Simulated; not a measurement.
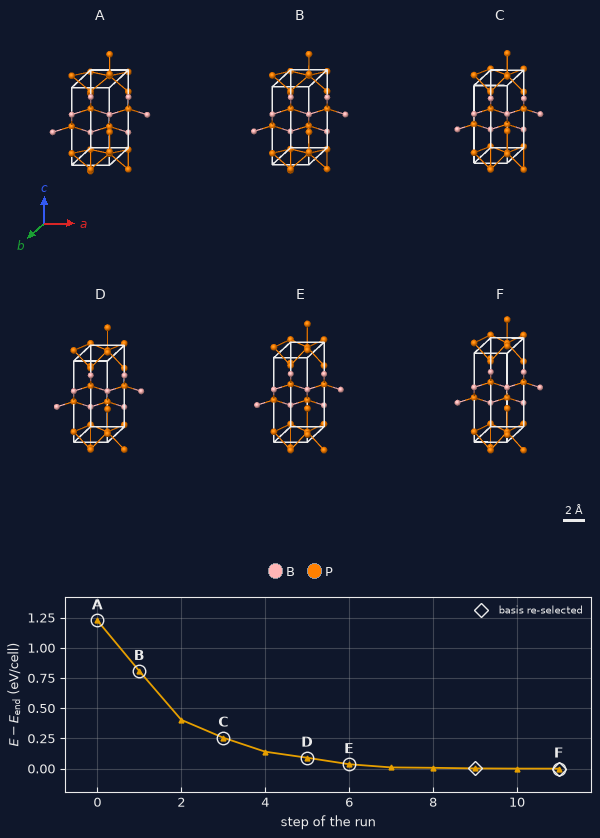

Frames of a relaxation of crystalline BP$_{4}$ (a generated structure, set up in P-6m2) (coarse preliminary run), marked on the history of the run. The picture is a ball-and-stick view of the cell of the calculation, seen from a free direction.

Theory: DFT PBE, scalar-relativistic, plane waves, PAW.

Input file:
```yaml
crystal:
  lattice:
    - [3.65896751, 0.0, 0.0]
    - [-1.82948376, 3.16875882, 0.0]
    - [0.0, 0.0, 8.94673731]
  atoms:
    - { symbol: B, position: [0.66666667, 0.33333333, 0.5] }
    - { symbol: P, position: [0.33333333, 0.66666667, 0.12663373] }
    - { symbol: P, position: [0.33333333, 0.66666667, 0.87336627] }
    - { symbol: P, position: [0.0, 0.0, 0.5] }
    - { symbol: P, position: [0.66666667, 0.33333333, 0.0] }
basis:
  ecutwfc: 420
kpoints:
  mp_grid: { grid: [6, 6, 2] }
hamiltonian:
  xc: pbe
scf:
  occupations: { method: gaussian, width: 0.1 }
  lower_state_search: "off"
output:
  forces: true
  stress: true
  eigenvalues: true
relax:
  adjacent_minimum: "off"
  f_tol: 0.04
  max_steps: 70
  cell: { stress_tol: 0.4 }
```

Launched with:
```bash
dft run input.yaml --threads 1 --pin off --max-ram 2560MiB --backend cpu --events-out ev --progress --plain --runs-dir out
```

**What happens along the run?**

Over 9 accepted moves (11 points after the start) the energy falls by 1.227 eV per cell of the calculation. The largest force component goes from 0.29 to 0.026 eV/Å. Pressure: −7.18 GPa at the start and 0.11 GPa at the end. At 2 points the geometry stayed and the basis and grid were re-selected for the new cell (energy shift of 4.9 meV per cell of the calculation at most each time). The largest moves relative to the cell, 0.23 Å, are those of P2 and P3. P2 goes along +c. B stays in place. The volume changes by −12.9 %, with a = b 3.659 → 3.195 Å (−12.7 %), c 8.947 → 10.220 Å (+14.2 %). Near-neighbour distances that change, for instance: P2–P3 2.266 → 3.045 Å, B1–P4 2.113 → 1.845 Å, P2–P5 2.397 → 2.392 Å. Among the angles between lasting bonds that change: P2–P5–P3 56.4° → 79.1°, P5–P2–P5 99.5° → 83.8°, P2–P5–P3 127.7° → 134.6°. The space group stays P-6m2 (No. 187). The run took 30 s on 1 thread of Arm Neoverse V2, with other jobs on the host, peak memory 0.31 GiB. Energy changes below include the shifts from bases selected anew. From step 0 to 1: volume −6.4 %, energy −0.419 eV per cell of the calculation. From step 1 to 3: P atoms move most (0.19 Å), volume −17.9 %, energy −0.552 eV per cell of the calculation. From step 3 to 5: P atoms move most (0.03 Å), volume +8.7 %, energy −0.166 eV per cell of the calculation. From step 5 to 6: P atoms move most (0.02 Å), volume +2.0 %, energy −53.7 meV per cell of the calculation. From step 6 to 11: P atoms move most (0.05 Å), volume +2.2 %, energy −36.4 meV per cell of the calculation.

Limits of the set-up: without a dispersion correction the spacing of layers or molecules that only dispersion holds together is unreliable.
